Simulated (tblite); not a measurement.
Run report: C₆H₁₀GeN₂, geometry relaxation

The run: geometry relaxation of C₆H₁₀GeN₂, SMILES C=[N][GeH2][c]1ccn(C)c1. Method and program: GFN2-xTB geometry optimisation, gas phase (tblite 0.8.0).

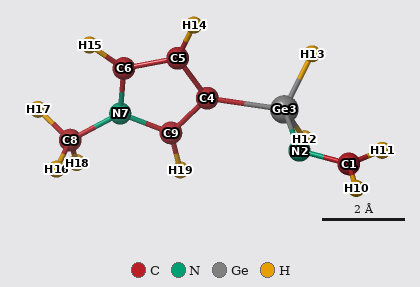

Fig. 1: The input geometry (ball-and-stick view, seen at a tilt; atoms are numbered from 1 in the order of the input). Sticks mark near contacts. Bond lengths as drawn: C–C 1.37 to 1.39 Å, C–Ge 1.93 Å, C–H 1.08 to 1.12 Å, C–N 1.30 to 1.46 Å, Ge–H 1.54 to 1.55 Å and Ge–N 1.84 Å.

The input
```
{"job": {"xc": "GFN2-xTB", "basis": "xTB", "kind": "relax"}, "charge": 0, "multiplicity": 1}
C      4.144900     0.586000     0.638600
N      2.848800     0.614800     0.620600
Ge     1.898800    -0.254100    -0.694100
C      0.014400     0.006000    -0.390700
C     -0.752000     1.059900    -0.809600
C     -2.013200     0.872700    -0.279700
N     -2.023900    -0.253700     0.453400
C     -3.133100    -0.736200     1.266100
C     -0.782400    -0.789600     0.418800
H      4.672300     1.099500     1.432500
H      4.691000     0.063200    -0.133200
H      2.215500    -1.768000    -0.675500
H      2.259000     0.347100    -2.068100
H     -0.421900     1.888600    -1.435900
H     -2.856900     1.547200    -0.396100
H     -3.096100    -0.283200     2.284900
H     -4.102600    -0.466700     0.785000
H     -3.091700    -1.852000     1.357400
H     -0.480600    -1.672300     0.959700
```

The first line tells a small driver script what to run in tblite; the rest is the geometry in Å.

Run on 1 CPU thread, shared host.

Launch command:
```bash
OMP_NUM_THREADS=1 python <driver script> task.json out
```

Output
```
step      E/eV     max force
  0    -698.15081    2.885
  1    -698.26593    2.811
  2    -698.33182    0.512
  3    -698.35008    0.311
  4    -698.36870    0.271
  5    -698.37842    0.239
  6    -698.38769    0.196
  7    -698.39543    0.255
  8    -698.40079    0.171
  9    -698.40450    0.194
 10    -698.40689    0.127
 11    -698.40828    0.073
 12    -698.40937    0.071
 13    -698.41044    0.089
 14    -698.41147    0.100
 15    -698.41237    0.094
 16    -698.41317    0.075
 17    -698.41393    0.065
 18    -698.41458    0.066
 19    -698.41504    0.054
 20    -698.41536    0.051
 21    -698.41566    0.046
 22    -698.41600    0.050
 23    -698.41638    0.063
 24    -698.41676    0.076
 25    -698.41711    0.078
 26    -698.41741    0.066
 27    -698.41766    0.055
 28    -698.41790    0.056
 29    -698.41813    0.057
 30    -698.41831    0.042
 31    -698.41840    0.018
 32    -698.41840    0.018
 33    -698.41842    0.015
 34    -698.41849    0.021
 35    -698.41852    0.026
 36    -698.41860    0.026
 37    -698.41864    0.019
 38    -698.41868    0.014
 39    -698.41871    0.015
 40    -698.41873    0.012
 41    -698.41876    0.014
 42    -698.41878    0.010
 43    -698.41880    0.017
 44    -698.41882    0.017
 45    -698.41885    0.011
 46    -698.41887    0.012
 47    -698.41888    0.013
 48    -698.41891    0.019
 49    -698.41893    0.018
 50    -698.41895    0.010
 51    -698.41897    0.011
 52    -698.41898    0.014
 53    -698.41900    0.020
 54    -698.41903    0.023
 55    -698.41906    0.018
 56    -698.41910    0.016
 57    -698.41914    0.017
 58    -698.41919    0.021
 59    -698.41923    0.025
 60    -698.41928    0.019
 61    -698.41933    0.019
 62    -698.41940    0.023
 63    -698.41948    0.031
 64    -698.41957    0.034
 65    -698.41965    0.027
 66    -698.41975    0.025
 67    -698.41990    0.034
 68    -698.42015    0.060
 69    -698.42055    0.092
 70    -698.42118    0.105
 71    -698.42209    0.165
 72    -698.42089    0.217
 73    -698.42156    0.513
 74    -698.42069    0.323
 75    -698.42758    0.082
 76    -698.43027    0.123
 77    -698.42084    0.972
 78    -698.43442    0.151
 79    -698.43727    0.157
 80    -698.44371    0.624
 81    -698.44953    0.158
 82    -698.45374    0.135
 83    -698.45763    0.378
 84    -698.46098    0.143
 85    -698.46326    0.138
 86    -698.47137    0.380
 87    -698.47652    0.147
 88    -698.48073    0.209
 89    -698.48604    0.291
 90    -698.48974    0.156
 91    -698.49240    0.198
 92    -698.49413    0.091
 93    -698.49538    0.093
 94    -698.49682    0.081
 95    -698.49792    0.068
 96    -698.49915    0.067
 97    -698.50023    0.066
 98    -698.50119    0.067
 99    -698.50197    0.084
100    -698.50266    0.065
101    -698.50332    0.052
102    -698.50410    0.079
103    -698.50481    0.060
104    -698.50600    0.072
105    -698.50690    0.048
106    -698.50756    0.048
107    -698.50814    0.052
108    -698.50889    0.057
109    -698.50970    0.089
110    -698.51005    0.063
111    -698.51056    0.064
112    -698.51088    0.064
113    -698.51167    0.065
114    -698.51218    0.061
115    -698.51284    0.053
116    -698.51318    0.044
117    -698.51346    0.033
118    -698.51370    0.031
119    -698.51390    0.029
120    -698.51408    0.038
121    -698.51426    0.039
122    -698.51445    0.030
123    -698.51466    0.042
124    -698.51486    0.034
125    -698.51503    0.027
126    -698.51519    0.024
127    -698.51533    0.023
128    -698.51544    0.022
129    -698.51554    0.020
130    -698.51561    0.017
131    -698.51568    0.013
132    -698.51572    0.013
133    -698.51575    0.015
134    -698.51579    0.014
135    -698.51583    0.013
136    -698.51587    0.014
137    -698.51590    0.011
138    -698.51593    0.009
139    -698.51594    0.008
140    -698.51595    0.007
141    -698.51596    0.007
142    -698.51597    0.005
143    -698.51598    0.006
144    -698.51598    0.007
145    -698.51599    0.007
146    -698.51599    0.005
147    -698.51599    0.003
```

Trajectory as extended XYZ (Å, eV, eV/Å), 12 frames, from step=0 to step=147
```
19
Properties=species:S:1:pos:R:3:forces:R:3 step=0 energy=-698.15081
C     4.1449    0.5860    0.6386   -2.8820   0.0450  -0.1260
N     2.8488    0.6148    0.6206    2.6650   0.0940   0.3700
Ge    1.8988   -0.2541   -0.6941   -0.3090  -0.3610  -0.6220
C     0.0144    0.0060   -0.3907    1.1230  -1.4130   0.9290
C    -0.7520    1.0599   -0.8096   -1.2650   1.3530  -0.5290
C    -2.0132    0.8727   -0.2797   -0.0510   1.2190  -0.6610
N    -2.0239   -0.2537    0.4534   -0.4740  -0.5910   0.7750
C    -3.1331   -0.7362    1.2661   -0.1140  -0.1760  -0.1540
C    -0.7824   -0.7896    0.4188    0.3420   0.0220  -0.1820
H     4.6723    1.0995    1.4325    0.0310  -0.0240  -0.0480
H     4.6910    0.0632   -0.1332    0.5060  -0.0220   0.0260
H     2.2155   -1.7680   -0.6755    0.0680   0.4310  -0.0800
H     2.2590    0.3471   -2.0681    0.0550  -0.2610   0.3270
H    -0.4219    1.8886   -1.4359   -0.2500  -0.4060   0.2630
H    -2.8569    1.5472   -0.3961    0.1090  -0.4960   0.1720
H    -3.0961   -0.2832    2.2849   -0.0390  -0.3190  -0.6390
H    -4.1026   -0.4667    0.7850    0.7070  -0.1240   0.3380
H    -3.0917   -1.8520    1.3574    0.0640   0.9410  -0.0550
H    -0.4806   -1.6723    0.9597   -0.2890   0.0900  -0.1040
19
Properties=species:S:1:pos:R:3:forces:R:3 step=13 energy=-698.41044
C     4.1372    0.5787    0.6285    0.0060   0.0110   0.0020
N     2.8865    0.5852    0.6016   -0.0310  -0.0430  -0.0660
Ge    1.8884   -0.2754   -0.7244   -0.0020   0.0370   0.0530
C     0.0235    0.0099   -0.3454    0.0220  -0.0020  -0.0110
C    -0.7839    1.0822   -0.7964    0.0130  -0.0180  -0.0100
C    -2.0310    0.9016   -0.2706    0.0100   0.0330  -0.0110
N    -2.0274   -0.2333    0.4768    0.0310   0.0150  -0.0120
C    -3.1245   -0.7242    1.2557   -0.0220  -0.0060   0.0040
C    -0.7895   -0.7752    0.4384    0.0410   0.0110  -0.0220
H     4.6485    1.1058    1.4325    0.0250  -0.0140  -0.0100
H     4.7838    0.0792   -0.1033    0.0460   0.0410   0.0640
H     2.2660   -1.7352   -0.7168   -0.0050  -0.0350  -0.0270
H     2.2946    0.2908   -2.0596   -0.0030  -0.0130  -0.0390
H    -0.4626    1.8783   -1.4415   -0.0340  -0.0090   0.0290
H    -2.9236    1.4875   -0.3715   -0.0070   0.0300  -0.0150
H    -3.1047   -0.2948    2.2615   -0.0380  -0.0150   0.0320
H    -4.0648   -0.4550    0.7773   -0.0490  -0.0080   0.0060
H    -3.0596   -1.8086    1.3351   -0.0310  -0.0200   0.0220
H    -0.5665   -1.6882    0.9565    0.0290   0.0050   0.0130
19
Properties=species:S:1:pos:R:3:forces:R:3 step=26 energy=-698.41741
C     4.1569    0.5832    0.6347   -0.0250   0.0070   0.0040
N     2.9082    0.5616    0.5659   -0.0160   0.0130   0.0220
Ge    1.8888   -0.2830   -0.7405    0.0150  -0.0400  -0.0500
C     0.0264    0.0151   -0.3413    0.0140   0.0050   0.0110
C    -0.7864    1.0822   -0.7935   -0.0030   0.0180  -0.0020
C    -2.0321    0.9038   -0.2645    0.0070  -0.0070   0.0130
N    -2.0262   -0.2295    0.4880    0.0030  -0.0020   0.0120
C    -3.1333   -0.7263    1.2556    0.0080   0.0050  -0.0080
C    -0.7846   -0.7685    0.4468    0.0010   0.0120   0.0120
H     4.6263    1.1193    1.4588    0.0140  -0.0050  -0.0040
H     4.8486    0.1055   -0.0685    0.0030   0.0090   0.0110
H     2.2416   -1.7515   -0.7521   -0.0140  -0.0140   0.0060
H     2.2764    0.2639   -2.0915   -0.0160   0.0120  -0.0100
H    -0.4763    1.8825   -1.4368    0.0160   0.0100  -0.0130
H    -2.9208    1.4967   -0.3696    0.0040  -0.0240   0.0080
H    -3.1316   -0.3032    2.2651    0.0060  -0.0010  -0.0010
H    -4.0709   -0.4571    0.7698   -0.0010  -0.0050  -0.0080
H    -3.0731   -1.8116    1.3346    0.0030   0.0000  -0.0040
H    -0.5475   -1.6736    0.9733   -0.0200   0.0070   0.0020
19
Properties=species:S:1:pos:R:3:forces:R:3 step=40 energy=-698.41873
C     4.1496    0.5856    0.6374   -0.0120   0.0010   0.0020
N     2.9016    0.5547    0.5603    0.0050  -0.0070  -0.0080
Ge    1.8881   -0.2921   -0.7514    0.0020   0.0060   0.0060
C     0.0318    0.0176   -0.3374   -0.0050  -0.0020   0.0010
C    -0.7809    1.0849   -0.7908    0.0030  -0.0020   0.0020
C    -2.0259    0.9069   -0.2598   -0.0010   0.0020  -0.0030
N    -2.0197   -0.2242    0.4953    0.0010   0.0040  -0.0040
C    -3.1300   -0.7258    1.2545    0.0040   0.0000  -0.0030
C    -0.7788   -0.7635    0.4536   -0.0010   0.0000   0.0050
H     4.6115    1.1221    1.4657   -0.0010  -0.0010   0.0000
H     4.8512    0.1152   -0.0612   -0.0080   0.0070   0.0050
H     2.2299   -1.7626   -0.7609    0.0010  -0.0110  -0.0010
H     2.2624    0.2594   -2.1038    0.0020   0.0020  -0.0090
H    -0.4695    1.8835   -1.4362    0.0030   0.0000  -0.0030
H    -2.9177    1.4935   -0.3698   -0.0010   0.0030   0.0110
H    -3.1365   -0.3065    2.2655    0.0040   0.0020  -0.0040
H    -4.0653   -0.4589    0.7625    0.0020  -0.0030  -0.0010
H    -3.0663   -1.8113    1.3301    0.0000  -0.0020   0.0000
H    -0.5454   -1.6691    0.9806    0.0000   0.0010   0.0040
19
Properties=species:S:1:pos:R:3:forces:R:3 step=53 energy=-698.41900
C     4.1403    0.5876    0.6391    0.0040   0.0010   0.0050
N     2.8930    0.5475    0.5592    0.0020   0.0010   0.0050
Ge    1.8876   -0.2977   -0.7565   -0.0100  -0.0100  -0.0140
C     0.0326    0.0146   -0.3401    0.0040   0.0010  -0.0040
C    -0.7776    1.0844   -0.7916    0.0010   0.0010  -0.0020
C    -2.0217    0.9106   -0.2572    0.0000   0.0010  -0.0020
N    -2.0168   -0.2207    0.4973    0.0000  -0.0010   0.0040
C    -3.1267   -0.7255    1.2541   -0.0040   0.0000   0.0050
C    -0.7777   -0.7633    0.4539    0.0040   0.0000   0.0010
H     4.5964    1.1225    1.4713    0.0050   0.0030   0.0070
H     4.8460    0.1265   -0.0608    0.0040   0.0050  -0.0010
H     2.2296   -1.7687   -0.7670   -0.0020  -0.0020   0.0010
H     2.2632    0.2541   -2.1092    0.0010   0.0000   0.0000
H    -0.4640    1.8816   -1.4381   -0.0030  -0.0030   0.0010
H    -2.9116    1.5013   -0.3606   -0.0040   0.0040  -0.0010
H    -3.1362   -0.3058    2.2647   -0.0010   0.0020   0.0020
H    -4.0622   -0.4630    0.7602    0.0000   0.0010  -0.0010
H    -3.0588   -1.8107    1.3298   -0.0020   0.0010   0.0030
H    -0.5452   -1.6662    0.9859    0.0010  -0.0070  -0.0080
19
Properties=species:S:1:pos:R:3:forces:R:3 step=66 energy=-698.41975
C     4.1197    0.6010    0.6508   -0.0050  -0.0040   0.0070
N     2.8766    0.5034    0.5597   -0.0030  -0.0130  -0.0130
Ge    1.8879   -0.3232   -0.7800   -0.0070   0.0080   0.0120
C     0.0351    0.0020   -0.3604   -0.0180   0.0020  -0.0080
C    -0.7701    1.0823   -0.7963   -0.0160   0.0020   0.0050
C    -2.0080    0.9217   -0.2429   -0.0110  -0.0160   0.0040
N    -2.0051   -0.2127    0.5076   -0.0020  -0.0120  -0.0040
C    -3.1180   -0.7165    1.2620    0.0010   0.0020  -0.0020
C    -0.7732   -0.7697    0.4423   -0.0020  -0.0050  -0.0020
H     4.5410    1.1218    1.5104    0.0150  -0.0050   0.0020
H     4.8546    0.2058   -0.0599   -0.0150   0.0180  -0.0090
H     2.2150   -1.7967   -0.7869    0.0020  -0.0010   0.0030
H     2.2738    0.2291   -2.1307    0.0050  -0.0050   0.0080
H    -0.4614    1.8746   -1.4510    0.0100   0.0070   0.0160
H    -2.8939    1.5223   -0.3261    0.0170   0.0030  -0.0160
H    -3.1429   -0.2862    2.2678    0.0180   0.0120  -0.0010
H    -4.0510   -0.4673    0.7563   -0.0040   0.0030  -0.0030
H    -3.0442   -1.8002    1.3513    0.0100   0.0020  -0.0020
H    -0.5455   -1.6820    0.9602    0.0060   0.0020   0.0050
19
Properties=species:S:1:pos:R:3:forces:R:3 step=80 energy=-698.44371
C     3.9846    0.6689    0.6977   -0.3090  -0.1320  -0.2060
N     2.8235    0.1970    0.5972    0.5930   0.1870  -0.0540
Ge    1.8921   -0.4539   -0.8547   -0.0270   0.0080   0.0180
C     0.0424   -0.0507   -0.4514   -0.0010   0.0290  -0.0090
C    -0.7299    1.0830   -0.8053    0.0510   0.0620   0.0220
C    -1.9558    0.9486   -0.2185    0.0250  -0.0130  -0.0070
N    -1.9761   -0.2190    0.4780    0.0170  -0.0240   0.0120
C    -3.0636   -0.6650    1.3010    0.0190  -0.0060   0.0140
C    -0.7728   -0.8229    0.3449    0.0330   0.0150  -0.0050
H     4.3074    1.0088    1.6866    0.1030  -0.0660  -0.2030
H     4.7248    0.7808   -0.1293   -0.4130   0.0060   0.4170
H     2.1538   -1.9376   -0.8417   -0.0540   0.0110   0.0370
H     2.3784    0.0690   -2.1948   -0.0240   0.0220   0.0490
H    -0.4052    1.9178   -1.3965    0.0200  -0.0540  -0.0750
H    -2.8187    1.5878   -0.2485    0.0480  -0.0100   0.0020
H    -3.0702   -0.1188    2.2514   -0.0560  -0.0480  -0.0460
H    -4.0111   -0.4944    0.7863    0.0050  -0.0170   0.0560
H    -2.9555   -1.7295    1.5113   -0.0110   0.0440  -0.0210
H    -0.5580   -1.7604    0.8209   -0.0190  -0.0160  -0.0010
19
Properties=species:S:1:pos:R:3:forces:R:3 step=93 energy=-698.49538
C     3.8790    0.7060    0.7106   -0.0500  -0.0270  -0.0240
N     2.8523    0.0017    0.6014    0.0800  -0.0120   0.0170
Ge    1.8906   -0.5267   -0.8655    0.0160  -0.0230  -0.0070
C     0.0613   -0.0705   -0.4708    0.0150  -0.0030  -0.0340
C    -0.6767    1.0868   -0.8087   -0.0070   0.0170   0.0060
C    -1.8991    0.9821   -0.2075   -0.0330  -0.0380  -0.0140
N    -1.9483   -0.1935    0.4771    0.0320  -0.0230   0.0020
C    -3.0270   -0.6445    1.3100    0.0250   0.0160  -0.0190
C    -0.7654   -0.8301    0.3219    0.0410   0.0000  -0.0010
H     4.2894    0.8825    1.7058    0.0310   0.0320  -0.0740
H     4.4201    1.1716   -0.1239   -0.0250   0.0050   0.0890
H     2.0626   -2.0190   -0.8262    0.0220   0.0030  -0.0380
H     2.4058    0.0151   -2.1873   -0.0180  -0.0120   0.0190
H    -0.3312    1.8899   -1.4307   -0.0270   0.0340   0.0090
H    -2.7423    1.6456   -0.2246    0.0060   0.0090   0.0090
H    -3.0561   -0.0691    2.2403   -0.0470  -0.0220  -0.0010
H    -3.9847   -0.5346    0.7980    0.0170   0.0160  -0.0030
H    -2.8710   -1.6954    1.5519   -0.0400   0.0240   0.0100
H    -0.5690   -1.7885    0.7625   -0.0410   0.0040   0.0540
19
Properties=species:S:1:pos:R:3:forces:R:3 step=106 energy=-698.50756
C     3.8415    0.7183    0.7090    0.0030  -0.0290  -0.0280
N     2.9166   -0.1148    0.5977   -0.0050   0.0200  -0.0120
Ge    1.9043   -0.5770   -0.8651   -0.0180   0.0190  -0.0080
C     0.0802   -0.0810   -0.4597    0.0060  -0.0090   0.0330
C    -0.6543    1.0807   -0.8008    0.0200  -0.0160  -0.0270
C    -1.8765    0.9870   -0.1969    0.0160  -0.0290  -0.0340
N    -1.9284   -0.1819    0.4963   -0.0190  -0.0030   0.0140
C    -3.0289   -0.6308    1.2995   -0.0170  -0.0050   0.0190
C    -0.7499   -0.8269    0.3436   -0.0010   0.0060   0.0470
H     4.3139    0.8652    1.6801   -0.0160  -0.0020  -0.0090
H     4.2456    1.3302   -0.1056   -0.0050   0.0110   0.0120
H     2.0685   -2.0714   -0.8959   -0.0200   0.0290  -0.0010
H     2.4055    0.0018   -2.1744   -0.0030   0.0260   0.0000
H    -0.3226    1.8823   -1.4320    0.0460   0.0120   0.0040
H    -2.7144    1.6585   -0.2137    0.0270  -0.0180  -0.0030
H    -3.0943   -0.0547    2.2268   -0.0060   0.0070   0.0090
H    -3.9714   -0.5243    0.7596    0.0140   0.0130  -0.0250
H    -2.8828   -1.6799    1.5506   -0.0190  -0.0140   0.0130
H    -0.5625   -1.7723    0.8152   -0.0030  -0.0180  -0.0050
19
Properties=species:S:1:pos:R:3:forces:R:3 step=120 energy=-698.51408
C     3.8413    0.7228    0.6917    0.0000  -0.0030  -0.0010
N     2.9572   -0.1525    0.5751   -0.0060  -0.0070   0.0160
Ge    1.9108   -0.5790   -0.8715   -0.0060   0.0040   0.0190
C     0.0985   -0.1020   -0.4110    0.0020   0.0170   0.0200
C    -0.6280    1.0550   -0.7815   -0.0140  -0.0160  -0.0310
C    -1.8600    0.9671   -0.1987    0.0010   0.0080   0.0070
N    -1.9214   -0.1873    0.5184    0.0010   0.0050  -0.0090
C    -3.0509   -0.6203    1.2907    0.0000   0.0020  -0.0110
C    -0.7400   -0.8349    0.3965    0.0030   0.0050  -0.0040
H     4.3357    0.8565    1.6531    0.0040  -0.0040  -0.0030
H     4.1814    1.3898   -0.1079    0.0150   0.0160  -0.0030
H     2.0698   -2.0679   -0.9614    0.0230  -0.0160  -0.0080
H     2.3759    0.0608   -2.1647   -0.0230   0.0110  -0.0040
H    -0.2764    1.8486   -1.4139   -0.0010  -0.0220   0.0090
H    -2.7009    1.6329   -0.2420    0.0180   0.0070   0.0010
H    -3.1368   -0.0432    2.2160    0.0030  -0.0020   0.0020
H    -3.9687   -0.4913    0.7150   -0.0200  -0.0040   0.0070
H    -2.9376   -1.6732    1.5439    0.0050   0.0000   0.0050
H    -0.5596   -1.7726    0.8865   -0.0060  -0.0010  -0.0120
19
Properties=species:S:1:pos:R:3:forces:R:3 step=133 energy=-698.51575
C     3.8596    0.7226    0.6876   -0.0020   0.0010   0.0010
N     2.9724   -0.1504    0.5773   -0.0040   0.0050   0.0000
Ge    1.9119   -0.5729   -0.8607    0.0070  -0.0050  -0.0120
C     0.0984   -0.1118   -0.3927    0.0040  -0.0110   0.0000
C    -0.6249    1.0412   -0.7805    0.0010  -0.0080  -0.0030
C    -1.8612    0.9599   -0.2066    0.0010   0.0040   0.0050
N    -1.9310   -0.1909    0.5156    0.0010   0.0030   0.0040
C    -3.0629   -0.6176    1.2878   -0.0020  -0.0020   0.0020
C    -0.7485   -0.8400    0.4091   -0.0020  -0.0030   0.0010
H     4.3635    0.8513    1.6449    0.0060  -0.0050  -0.0070
H     4.1937    1.3931   -0.1123    0.0030   0.0030   0.0060
H     2.1021   -2.0577   -0.9808    0.0020   0.0080   0.0010
H     2.3333    0.0986   -2.1537    0.0100   0.0000   0.0040
H    -0.2634    1.8279   -1.4149   -0.0070   0.0020   0.0000
H    -2.6969    1.6307   -0.2588   -0.0080   0.0030  -0.0010
H    -3.1441   -0.0419    2.2146    0.0000   0.0070  -0.0020
H    -3.9819   -0.4843    0.7148   -0.0060   0.0010   0.0020
H    -2.9544   -1.6709    1.5419    0.0030  -0.0030  -0.0040
H    -0.5754   -1.7775    0.9016   -0.0050  -0.0020   0.0030
19
Properties=species:S:1:pos:R:3:forces:R:3 step=147 energy=-698.51599
C     3.8661    0.7225    0.6865   -0.0010  -0.0020   0.0000
N     2.9748   -0.1465    0.5778    0.0000  -0.0020   0.0020
Ge    1.9127   -0.5689   -0.8593   -0.0010   0.0020   0.0000
C     0.0957   -0.1163   -0.3926   -0.0010  -0.0010  -0.0030
C    -0.6273    1.0365   -0.7820   -0.0010   0.0000   0.0000
C    -1.8636    0.9576   -0.2079   -0.0010  -0.0020   0.0000
N    -1.9345   -0.1925    0.5152    0.0010   0.0000   0.0030
C    -3.0668   -0.6164    1.2887    0.0000   0.0010  -0.0010
C    -0.7525   -0.8431    0.4095    0.0020   0.0020   0.0020
H     4.3791    0.8424    1.6401    0.0000   0.0000   0.0000
H     4.1971    1.3973   -0.1110    0.0000  -0.0010   0.0000
H     2.1113   -2.0520   -0.9821    0.0010   0.0010   0.0000
H     2.3377    0.1073   -2.1484    0.0000   0.0020   0.0000
H    -0.2662    1.8229   -1.4172   -0.0010  -0.0010   0.0000
H    -2.6994    1.6286   -0.2614    0.0000   0.0000  -0.0010
H    -3.1459   -0.0388    2.2145    0.0010   0.0000  -0.0020
H    -3.9864   -0.4815    0.7167    0.0000  -0.0010   0.0010
H    -2.9599   -1.6698    1.5432    0.0000   0.0020   0.0000
H    -0.5820   -1.7802    0.9039    0.0020   0.0010  -0.0010
```

Results in brief

- outcome: converged
- total energy: −698.5160 eV
- wall time: 1.3 s
- peak memory: 0.19 GiB

Hardware: one thread of Intel Xeon at 2.6 GHz. The machine was shared with other jobs.
